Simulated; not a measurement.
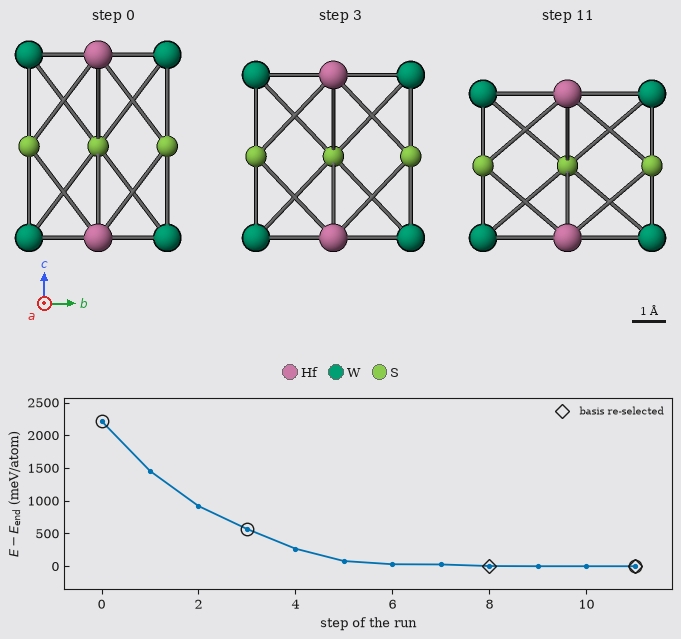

Frames of a relaxation of solid Hf$_{2}$WS$_{2}$ (a generated structure, set up in P4/mmm) (coarse preliminary run), marked on the history of the run. A ball-and-stick model of the cell of the calculation, seen along the a axis.

These are results of DFT PBE, scalar-relativistic, plane waves, PAW, not measurements. Settings: plane-wave cutoff 420 eV; k-point mesh 4 × 4 × 4; occupations gaussian; smearing width 0.1 eV; no spin polarisation; cell and atoms relaxed; force threshold 0.04 eV/Å; at most 70 steps.

Describe the path.

After 9 accepted moves (11 points after the start) the energy has fallen by 2219 meV per atom. All forces vanish by symmetry, so only the cell relaxes. Pressure: 46.66 GPa at the start and 0.02 GPa at the end. At 2 points the geometry stayed and the basis and grid were re-selected for the new cell (energy shift of 24.2 meV per atom at most each time). The atoms keep their places relative to the cell (all moves are under 0.005 Å). The drawn cell changes as follows: a = b 4.230 → 5.170 Å (+22.2 %), c 5.604 → 4.410 Å (−21.3 %); the volume changes by +17.5 %. Near-neighbour distances that change, for instance: Hf–Hf 2.991 → 3.656 Å, S–W 2.802 → 2.205 Å, Hf–W 2.115 → 2.585 Å, Hf–S 3.511 → 3.398 Å. The space group stays P4/mmm (No. 123). Cost: 67 s on 1 thread of AMD EPYC 7R43 64-Core Processor (Zen 3) (shared host), peak memory 0.5 GiB. Energy changes below include the shifts from bases selected anew. From step 0 to 3: volume +11.5 %, energy −1649 meV per atom. From step 3 to 11: volume +5.4 %, energy −569 meV per atom.

Limits of the set-up: the k-point mesh may be coarse for a cell with partly filled bands.
